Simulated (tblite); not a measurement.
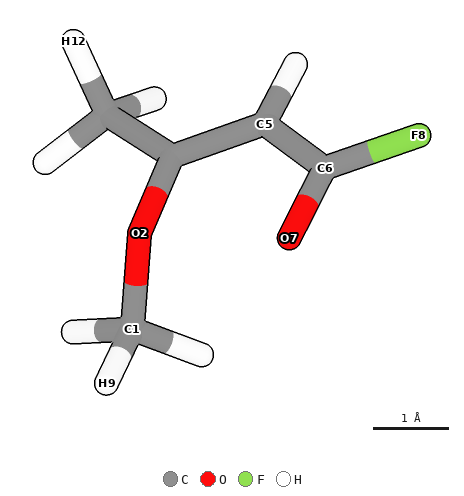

The starting structure (stick view, seen at a tilt; atoms are numbered from 1 in the order of the input).

Run report: C5H7FO2, geometry relaxation (part 1 of 3)

System: C5H7FO2.
Method: GFN2-xTB geometry optimisation, gas phase (tblite 0.8.0).

### Input file
```
{"job": {"kind": "relax", "xc": "GFN2-xTB", "basis": "xTB"}, "charge": 0, "multiplicity": 1}
C     -0.229200     1.893200    -0.433700
O      0.174500     0.626900    -0.910000
C     -0.205100    -0.502000    -0.171500
C     -1.612300    -0.990100    -0.179200
C      0.762000    -1.099100     0.530300
C      2.137200    -0.560900     0.483300
O      2.399700     0.473100    -0.212000
F      3.138700    -1.161800     1.196700
H      0.154400     2.705200    -1.109500
H      0.087800     2.085500     0.591700
H     -1.364100     2.000800    -0.464600
H     -1.766100    -1.891200    -0.834900
H     -2.358100    -0.251600    -0.504300
H     -1.876400    -1.339800     0.866500
H      0.552700    -1.980200     1.129400
```

The first line tells a small driver script what to run in tblite; the rest is the geometry in Å.

Machine: 1 CPU thread, shared host.

Launched with:
```bash
OMP_NUM_THREADS=1 python <driver script> task.json out
```

### What the program printed
```
step      E/eV     max force
  0    -736.90404    5.581
  1    -737.18950    6.302
  2    -737.41032    1.399
  3    -737.46233    0.732
  4    -737.54163    0.949
  5    -737.57524    0.671
  6    -737.61770    0.427
  7    -737.63642    0.294
  8    -737.64877    0.276
  9    -737.65403    0.233
 10    -737.65835    0.202
 11    -737.66197    0.180
 12    -737.66503    0.137
 13    -737.66726    0.100
 14    -737.66896    0.086
 15    -737.67037    0.088
 16    -737.67161    0.100
 17    -737.67275    0.089
 18    -737.67385    0.082
 19    -737.67496    0.075
 20    -737.67608    0.089
 21    -737.67729    0.094
 22    -737.67865    0.094
 23    -737.68015    0.098
 24    -737.68157    0.086
 25    -737.68268    0.101
 26    -737.68355    0.091
 27    -737.68439    0.069
 28    -737.68546    0.097
 29    -737.68690    0.115
 30    -737.68860    0.110
 31    -737.69030    0.130
 32    -737.69207    0.121
 33    -737.69429    0.142
 34    -737.69733    0.218
 35    -737.70157    0.273
 36    -737.70701    0.281
 37    -737.71343    0.255
 38    -737.72090    0.248
 39    -737.72975    0.290
 40    -737.71598    0.730
 41    -737.74436    0.229
 42    -737.74994    0.195
 43    -737.75724    0.352
 44    -737.76098    0.174
 45    -737.76443    0.151
 46    -737.77268    0.121
 47    -737.77643    0.207
 48    -737.77875    0.144
 49    -737.78161    0.138
 50    -737.78679    0.173
 51    -737.79113    0.248
 52    -737.79448    0.249
 53    -737.80041    0.245
 54    -737.80538    0.182
 55    -737.81463    0.243
 56    -737.81711    0.149
 57    -737.82053    0.117
 58    -737.82350    0.131
 59    -737.82475    0.093
 60    -737.82635    0.087
 61    -737.82748    0.072
 62    -737.82864    0.101
 63    -737.83015    0.126
 64    -737.83157    0.126
 65    -737.83295    0.106
 66    -737.83401    0.105
 67    -737.83523    0.127
 68    -737.83629    0.141
 69    -737.83726    0.116
 70    -737.83810    0.092
 71    -737.83932    0.119
 72    -737.84091    0.107
 73    -737.84295    0.173
 74    -737.84498    0.128
 75    -737.84776    0.145
 76    -737.85158    0.231
 77    -737.85658    0.333
 78    -737.86113    0.183
 79    -737.85161    0.567
 80    -737.86802    0.178
 81    -737.87076    0.157
 82    -737.87619    0.324
 83    -737.88139    0.267
 84    -737.88547    0.224
 85    -737.89360    0.321
 86    -737.89556    0.204
 87    -737.89689    0.085
 88    -737.89779    0.122
 89    -737.89886    0.116
 90    -737.90137    0.112
 91    -737.90247    0.109
 92    -737.90508    0.110
 93    -737.90740    0.120
 94    -737.91049    0.138
 95    -737.91274    0.181
 96    -737.91608    0.161
 97    -737.91862    0.129
 98    -737.92178    0.138
 99    -737.92334    0.110
100    -737.92574    0.099
101    -737.92700    0.080
102    -737.92782    0.062
103    -737.92831    0.047
104    -737.92859    0.044
105    -737.92886    0.048
106    -737.92935    0.064
107    -737.93014    0.073
108    -737.93126    0.093
109    -737.93285    0.104
110    -737.93510    0.134
111    -737.93797    0.140
112    -737.94081    0.121
113    -737.94301    0.102
114    -737.94321    0.344
115    -737.94489    0.077
116    -737.94553    0.082
117    -737.94682    0.079
118    -737.94841    0.155
119    -737.95005    0.109
120    -737.95194    0.069
121    -737.95282    0.101
122    -737.95346    0.145
123    -737.95427    0.081
124    -737.95565    0.079
125    -737.95753    0.103
126    -737.95867    0.127
127    -737.96062    0.144
128    -737.96250    0.169
129    -737.96349    0.232
130    -737.96613    0.134
131    -737.96823    0.150
132    -737.97240    0.201
133    -737.97539    0.255
134    -737.97831    0.233
135    -737.97911    0.173
136    -737.97961    0.156
137    -737.98083    0.093
138    -737.98134    0.054
139    -737.98189    0.056
140    -737.98250    0.083
141    -737.98278    0.081
142    -737.98315    0.103
143    -737.98356    0.066
144    -737.98407    0.069
145    -737.98463    0.062
146    -737.98544    0.062
147    -737.98666    0.097
148    -737.98822    0.115
149    -737.98968    0.078
150    -737.99052    0.060
151    -737.99077    0.032
152    -737.99086    0.056
153    -737.99099    0.050
154    -737.99106    0.016
155    -737.99112    0.019
156    -737.99118    0.027
157    -737.99122    0.029
158    -737.99127    0.024
159    -737.99131    0.018
160    -737.99136    0.017
161    -737.99141    0.016
162    -737.99145    0.013
163    -737.99149    0.017
164    -737.99151    0.017
165    -737.99153    0.010
```

### Trajectory as extended XYZ (Å, eV, eV/Å), 32 of the 166 frames kept, from step=0 to step=165
```
15
Properties=species:S:1:pos:R:3:forces:R:3 step=0 energy=-736.90404
C    -0.2292    1.8932   -0.4337   -1.4470   0.6640  -0.6080
O     0.1745    0.6269   -0.9100   -1.2540  -0.7080   0.2050
C    -0.2051   -0.5020   -0.1715    0.1800   1.7420  -0.8090
C    -1.6123   -0.9901   -0.1792   -0.9310  -0.9280   0.6280
C     0.7620   -1.0991    0.5303    1.6140  -0.6940   0.7670
C     2.1372   -0.5609    0.4833    0.1430   4.1430  -2.9750
O     2.3997    0.4731   -0.2120    0.2710  -4.4400   3.3700
F     3.1387   -1.1618    1.1967   -1.0550   0.2810  -0.4710
H     0.1544    2.7052   -1.1095   -0.0090  -1.0780   0.5310
H     0.0878    2.0855    0.5917    0.2040  -0.0890  -0.0270
H    -1.3641    2.0008   -0.4646    0.9490  -0.1860   0.0860
H    -1.7661   -1.8912   -0.8349    0.4430   0.8330   0.4630
H    -2.3581   -0.2516   -0.5043    0.4900  -0.0940   0.1390
H    -1.8764   -1.3398    0.8665    0.2090   0.4380  -1.1190
H     0.5527   -1.9802    1.1294    0.1910   0.1140  -0.1800
15
Properties=species:S:1:pos:R:3:forces:R:3 step=5 energy=-737.57524
C    -0.2854    1.8929   -0.4349   -0.0900  -0.1160  -0.1040
O     0.0789    0.6157   -0.9219    0.0650  -0.1470  -0.1310
C    -0.2032   -0.4696   -0.1530   -0.2180   0.1560  -0.1920
C    -1.6048   -0.9892   -0.1598   -0.2230  -0.0710   0.1280
C     0.7837   -1.0906    0.5192    0.1890   0.1200   0.0230
C     2.1119   -0.5119    0.4410    0.0840  -0.2280   0.1650
O     2.5011    0.4316   -0.1499    0.1320   0.5670  -0.3340
F     3.0477   -1.1753    1.1850   -0.0990  -0.5330   0.3690
H     0.1664    2.6258   -1.0951    0.0470  -0.0700  -0.1830
H     0.0951    2.0717    0.5683    0.0320  -0.1020   0.2010
H    -1.3660    2.0000   -0.4558   -0.3120   0.1680   0.1130
H    -1.7190   -1.8482   -0.8176    0.2340  -0.0260  -0.1190
H    -2.3223   -0.2495   -0.4918    0.0230   0.2370  -0.0460
H    -1.8769   -1.3222    0.8325   -0.0860  -0.0570   0.2400
H     0.5884   -1.9734    1.1118    0.2220   0.1000  -0.1290
15
Properties=species:S:1:pos:R:3:forces:R:3 step=11 energy=-737.66197
C    -0.3147    1.8829   -0.4451    0.0100  -0.0270  -0.0440
O     0.0370    0.6097   -0.9518   -0.0470  -0.0210  -0.0710
C    -0.2178   -0.4612   -0.1592   -0.0040   0.0700   0.0300
C    -1.6201   -0.9860   -0.1359    0.0700   0.0350  -0.0190
C     0.8003   -1.0498    0.4951   -0.0400  -0.0280  -0.0340
C     2.1372   -0.5038    0.4417    0.0080  -0.0110   0.0110
O     2.5702    0.4407   -0.1245    0.1680   0.0350   0.0550
F     2.9881   -1.2526    1.2246    0.0330  -0.0240   0.0110
H     0.1575    2.5880   -1.1230   -0.0590   0.0930  -0.0090
H     0.0836    2.0285    0.5618    0.0350  -0.0020   0.0160
H    -1.3976    2.0328   -0.4303   -0.0690   0.0130  -0.0200
H    -1.6700   -1.8313   -0.8238   -0.0890   0.0150   0.0500
H    -2.3100   -0.2203   -0.4861   -0.0110  -0.0780   0.0590
H    -1.9026   -1.3281    0.8581    0.0120   0.0210  -0.0890
H     0.6544   -1.9416    1.0764   -0.0170  -0.0920   0.0560
15
Properties=species:S:1:pos:R:3:forces:R:3 step=16 energy=-737.67161
C    -0.3239    1.8851   -0.4562   -0.0250   0.0060   0.0090
O     0.0221    0.6118   -0.9730    0.0080   0.0280   0.0620
C    -0.2149   -0.4534   -0.1625    0.0150  -0.0430  -0.0540
C    -1.6165   -0.9823   -0.1340    0.0010  -0.0100   0.0050
C     0.8077   -1.0453    0.4861    0.0030   0.0370  -0.0190
C     2.1538   -0.5071    0.4483   -0.0040  -0.0290   0.0280
O     2.6165    0.4378   -0.0947   -0.0190  -0.0360   0.0460
F     2.9851   -1.2780    1.2359   -0.0110  -0.0210  -0.0120
H     0.1324    2.6073   -1.1303   -0.0220  -0.0160   0.0270
H     0.0850    2.0144    0.5515    0.0030   0.0420  -0.0690
H    -1.4089    2.0412   -0.4292    0.0130  -0.0550  -0.0060
H    -1.6842   -1.8286   -0.8173   -0.0040  -0.0030  -0.0150
H    -2.3184   -0.2252   -0.4729    0.0120   0.0240   0.0020
H    -1.9045   -1.3282    0.8541    0.0600  -0.0010   0.0510
H     0.6644   -1.9414    1.0723   -0.0320   0.0770  -0.0550
15
Properties=species:S:1:pos:R:3:forces:R:3 step=21 energy=-737.67729
C    -0.3382    1.8870   -0.4631    0.0190   0.0170  -0.0090
O     0.0205    0.6195   -0.9806    0.0510   0.0100  -0.0770
C    -0.2109   -0.4518   -0.1798    0.0210   0.0570   0.0170
C    -1.6119   -0.9831   -0.1319    0.0170   0.0170  -0.0020
C     0.8122   -1.0350    0.4729    0.0050  -0.0440   0.0240
C     2.1647   -0.5166    0.4611   -0.0020   0.0160  -0.0220
O     2.6468    0.4312   -0.0589   -0.0200   0.0290  -0.0010
F     2.9784   -1.3107    1.2426   -0.0400  -0.0410   0.0030
H     0.1060    2.6184   -1.1325   -0.0320   0.0000  -0.0880
H     0.0900    2.0268    0.5319   -0.0450   0.0160   0.0690
H    -1.4239    2.0251   -0.4294   -0.0080  -0.0150   0.0360
H    -1.6982   -1.8276   -0.8158    0.0230   0.0010   0.0100
H    -2.3166   -0.2227   -0.4587    0.0010   0.0120   0.0230
H    -1.8766   -1.3263    0.8649    0.0360   0.0030  -0.0100
H     0.6535   -1.9262    1.0554   -0.0250  -0.0770   0.0270
15
Properties=species:S:1:pos:R:3:forces:R:3 step=27 energy=-737.68439
C    -0.3491    1.8947   -0.4755   -0.0240  -0.0340  -0.0150
O     0.0440    0.6353   -0.9928    0.0340  -0.0270   0.0460
C    -0.1946   -0.4393   -0.1985   -0.0410   0.0180   0.0420
C    -1.5953   -0.9717   -0.1310   -0.0020   0.0200   0.0120
C     0.8138   -1.0379    0.4633   -0.0270  -0.0170  -0.0350
C     2.1693   -0.5318    0.4732   -0.0240  -0.0150   0.0190
O     2.6630    0.4282   -0.0129    0.0010  -0.0390   0.0260
F     2.9588   -1.3599    1.2447    0.0530   0.0110  -0.0110
H     0.0548    2.6310   -1.1662   -0.0300   0.0020   0.0130
H     0.0764    2.0523    0.5199    0.0380   0.0250  -0.0330
H    -1.4373    1.9921   -0.4177   -0.0510   0.0010  -0.0270
H    -1.6996   -1.8196   -0.8094    0.0430   0.0540  -0.0080
H    -2.3145   -0.2137   -0.4312    0.0170  -0.0070   0.0100
H    -1.8223   -1.3208    0.8734   -0.0260   0.0180  -0.0190
H     0.6280   -1.9310    1.0389    0.0390  -0.0110  -0.0200
15
Properties=species:S:1:pos:R:3:forces:R:3 step=32 energy=-737.69207
C    -0.3780    1.8975   -0.4966    0.0160   0.0540   0.0230
O     0.0877    0.6487   -0.9758   -0.0650   0.0450   0.0120
C    -0.1801   -0.4212   -0.1924    0.0630  -0.0250   0.0030
C    -1.5810   -0.9420   -0.1221    0.0090  -0.0230   0.0200
C     0.8172   -1.0597    0.4492    0.0500   0.0090   0.0490
C     2.1724   -0.5627    0.4920    0.0600  -0.0210  -0.0090
O     2.6737    0.4139    0.0494    0.0190   0.0310  -0.0160
F     2.9572   -1.4158    1.2417    0.0090  -0.0230   0.0050
H    -0.0289    2.6431   -1.2063    0.0010  -0.0280  -0.0470
H     0.0732    2.0956    0.4803   -0.0740   0.0950   0.0130
H    -1.4703    1.9494   -0.4199    0.0560  -0.0730  -0.0060
H    -1.6679   -1.7801   -0.8124   -0.0670   0.0030  -0.0370
H    -2.3159   -0.1923   -0.3976    0.0260   0.0320  -0.0310
H    -1.7836   -1.3081    0.8786   -0.1090  -0.0300   0.0440
H     0.6199   -1.9584    1.0100    0.0050  -0.0460  -0.0250
15
Properties=species:S:1:pos:R:3:forces:R:3 step=37 energy=-737.71343
C    -0.4227    1.9200   -0.5253   -0.0340  -0.0920  -0.0400
O     0.1458    0.6802   -0.9112    0.1390  -0.0360   0.2110
C    -0.1413   -0.4012   -0.1541   -0.0850  -0.0210   0.0610
C    -1.5573   -0.8998   -0.0923   -0.0260   0.0140  -0.0900
C     0.8450   -1.1017    0.4464   -0.0180  -0.0020  -0.0570
C     2.2028   -0.6212    0.5212   -0.0120   0.0970   0.0020
O     2.6956    0.3886    0.1436    0.0900  -0.0800   0.0170
F     2.9823   -1.5126    1.2299    0.0160   0.0020  -0.0400
H    -0.1718    2.6363   -1.3068    0.0060  -0.1000   0.0220
H     0.0230    2.2446    0.4226   -0.1100   0.0200  -0.0820
H    -1.5083    1.8401   -0.4300   -0.0280   0.1500   0.0610
H    -1.6408   -1.6922   -0.8372   -0.0970  -0.0870   0.1040
H    -2.2828   -0.1361   -0.3593    0.0540   0.0530   0.0280
H    -1.8032   -1.2984    0.8925    0.0860   0.0130  -0.1770
H     0.6293   -2.0386    0.9381    0.0180   0.0700  -0.0200
15
Properties=species:S:1:pos:R:3:forces:R:3 step=43 energy=-737.75724
C    -0.5020    1.9303   -0.5631    0.0240   0.1490   0.0550
O     0.2677    0.7497   -0.7082   -0.2550   0.1710   0.1730
C    -0.0952   -0.3773   -0.0823    0.0370  -0.1010  -0.1020
C    -1.5273   -0.8383   -0.0839    0.0560  -0.0080  -0.0030
C     0.8856   -1.1571    0.4330    0.0010   0.0300   0.0320
C     2.2434   -0.6907    0.5624    0.0980   0.0340  -0.0330
O     2.7706    0.3351    0.2770   -0.1330  -0.2160   0.0460
F     3.0081   -1.6587    1.1919   -0.0070   0.0010  -0.0180
H    -0.3637    2.5376   -1.4598    0.0460  -0.1540   0.0300
H    -0.1216    2.4930    0.3014   -0.0710  -0.0830  -0.1120
H    -1.5676    1.7320   -0.4201    0.1030   0.1080  -0.0440
H    -1.6477   -1.6049   -0.8522    0.0140   0.0910   0.0090
H    -2.2052   -0.0173   -0.3039   -0.0640  -0.1850  -0.0080
H    -1.8075   -1.2866    0.8676    0.1020   0.0830  -0.0220
H     0.6580   -2.1390    0.8184    0.0480   0.0800  -0.0040
```

The GFN2-xTB geometry optimisation behind this (15 atoms in its input) took 0.79 s (wall time) on one thread of Arm Neoverse V2, with a peak memory of 0.18 GiB. The machine was shared with other jobs, which can slow a run.
